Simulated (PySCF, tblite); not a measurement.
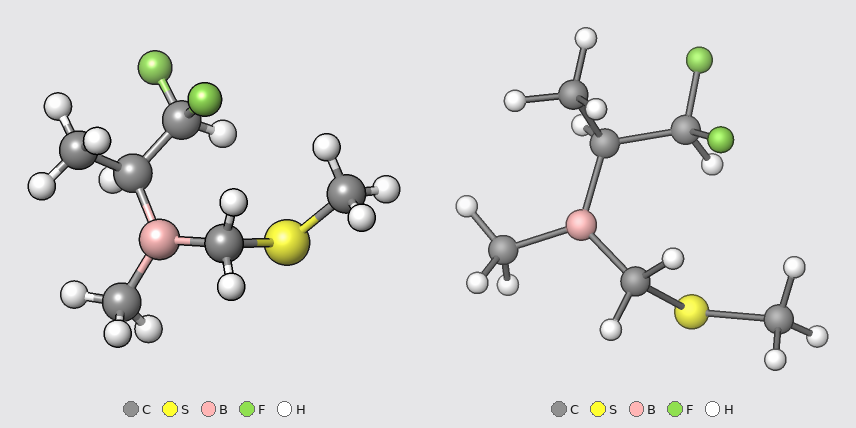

Both panels show the same species.

The computed structure is the end point of a GFN2-xTB optimisation. A GFN2-xTB frequency run at this geometry shows a minimum.

Question: Count the atoms of each element.

Answer: C6H13BF2S, 23 atoms: 6 carbon, 13 hydrogen, 1 boron, 2 fluorine and 1 sulfur.

Question: Count the bonded pairs by element.

Answer: 13 C–H, 3 C–B, 2 C–S, 2 C–C, 2 C–F.

Question: Name functional groups in it.

Answer: Among them: thioether, C–F bond.

More results for the same structure follow; atom numbers are the same in all pictures, views and colours differ.

## Geometry

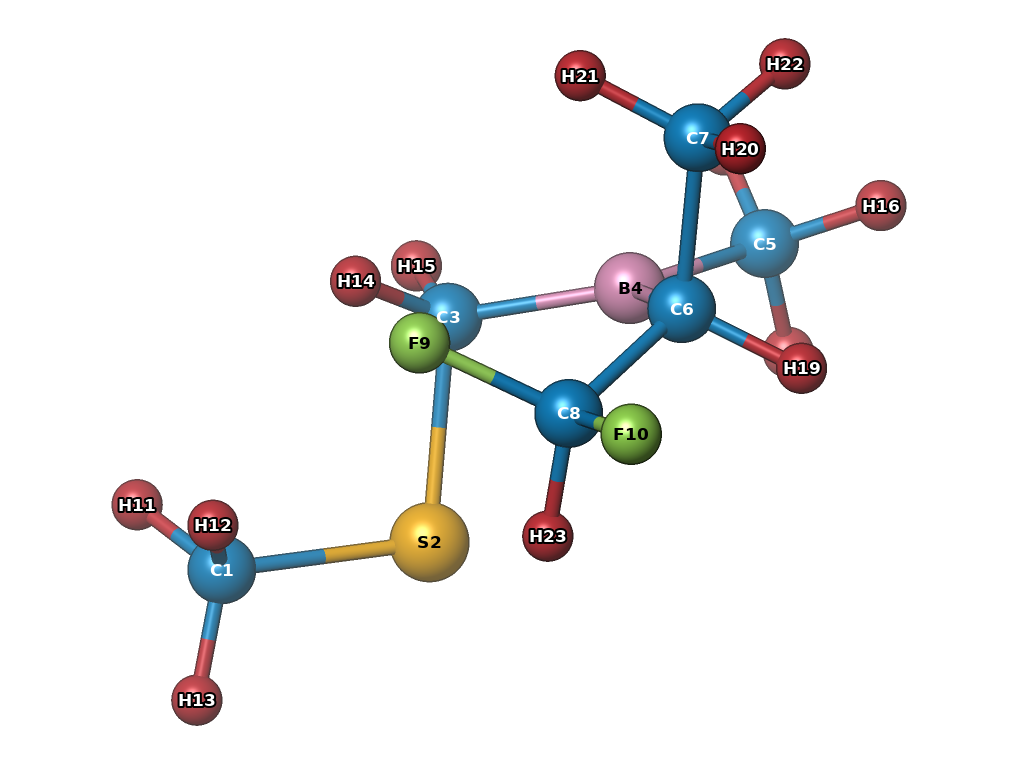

B4 lies behind C6. The molecule seen a little off the C6–B4 bond, C6 in front. Distant atoms are faded towards the background colour. A GFN2-xTB frequency run at this geometry shows a minimum.

Question: What is the torsion angle C7–C6–B4–C3? The sign is positive where the front bond must turn clockwise to cover the back bond.

Answer: −102°, anticlinal.

## Electronic properties

A GFN2-xTB frequency run at this geometry shows a minimum. Properties computed with PBE0/pcSseg-1, gas phase (PySCF 2.14.0).

Question: What is the HOMO energy (Kohn–Sham orbital)?

Answer: −6.56 eV.

Question: What is the HOMO–LUMO gap?

Answer: 5.48 eV.

Question: What is the dipole moment?

Answer: 1.80 D.

## Quadrupole coupling

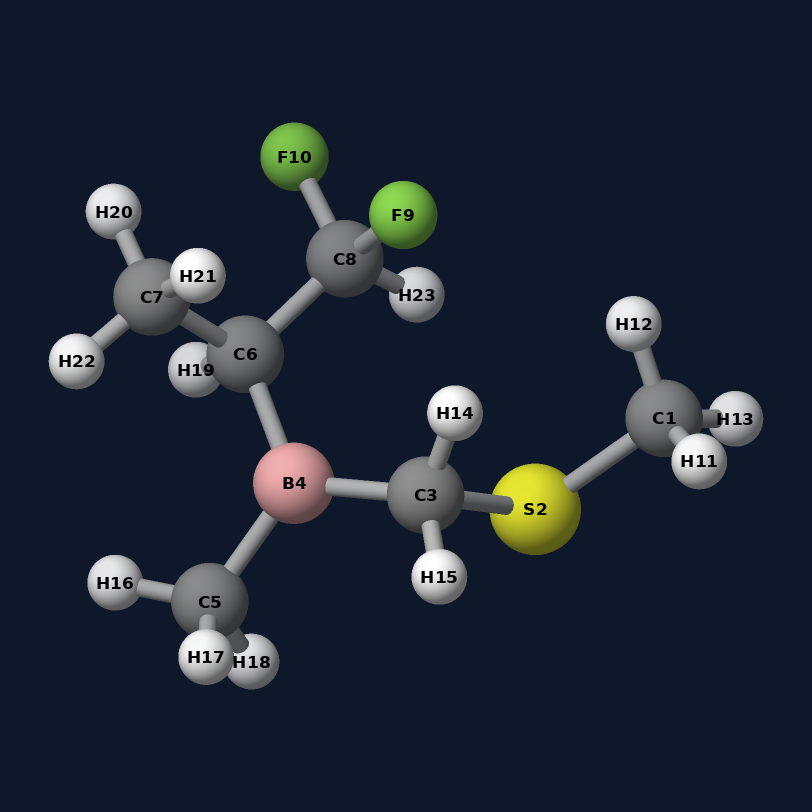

A GFN2-xTB frequency run at this geometry shows a minimum. Electric field gradients from the ground-state density, PBE0/pcSseg-1 (PySCF 2.14.0), non-relativistic apart from any core potentials.

Give the largest field-gradient component, the quadrupole coupling constant and the asymmetry for 33S at S2 (Q = −67.81 mb), 11B at B4 (Q = 40.59 mb), 2H at H11 (Q = 2.86 mb), 2H at H12 (Q = 2.86 mb), 2H at H13 (Q = 2.86 mb), 2H at H14 (Q = 2.86 mb).

```tsv
atom	V_zz (a.u.)	e²qQ/h (MHz)	η
S2	−3.108	49.5	0.63
B4	0.585	5.58	0.05
H11	0.314	0.211	0.03
H12	0.310	0.208	0.03
H13	0.317	0.213	0.05
H14	0.313	0.210	0.05
```

## NMR shielding

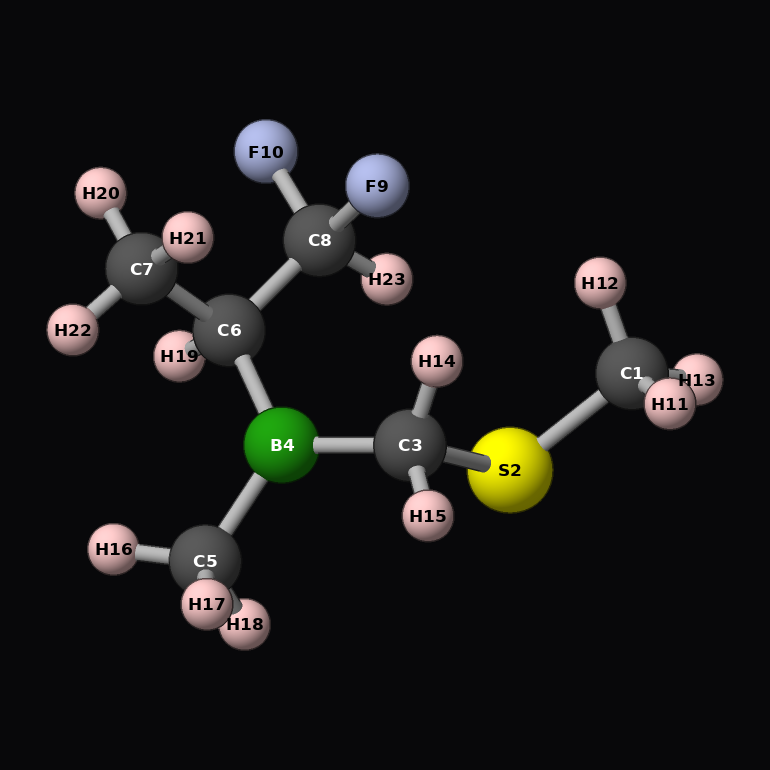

A GFN2-xTB frequency run at this geometry shows a minimum. Method: GIAO PBE0/pcSseg-1 NMR shielding, non-relativistic, gas phase (PySCF 2.14.0). Principal shieldings σ11 ≤ σ22 ≤ σ33, span Ω = σ33 − σ11, skew κ = 3(σiso − σ22)/Ω.

Give the shielding tensors of the C atoms.

```tsv
atom	σ11	σ22	σ33	σiso	Ω	κ
C1	137.4	160.4	187.0	161.6	49.6	0.07
C3	128.4	156.1	180.8	155.1	52.5	−0.06
C5	153.1	175.4	188.2	172.2	35.2	−0.27
C6	132.1	140.7	160.9	144.6	28.8	0.40
C7	172.5	183.0	189.5	181.7	17.0	−0.24
C8	39.2	66.7	84.1	63.3	44.9	−0.23
```

Shieldings and span in ppm.

The geometry is semi-empirical. Around B such bond lengths and angles can be off by a tenth of an ångström or more and by several degrees, and values that hang on the shape move with them.

Wall time with 23 atoms in the input: PBE0/pcSseg-1 NMR shielding in PySCF, 61 s, on one thread of Arm Neoverse V2. Time covers all that its run computed. The hosts were shared with other jobs.
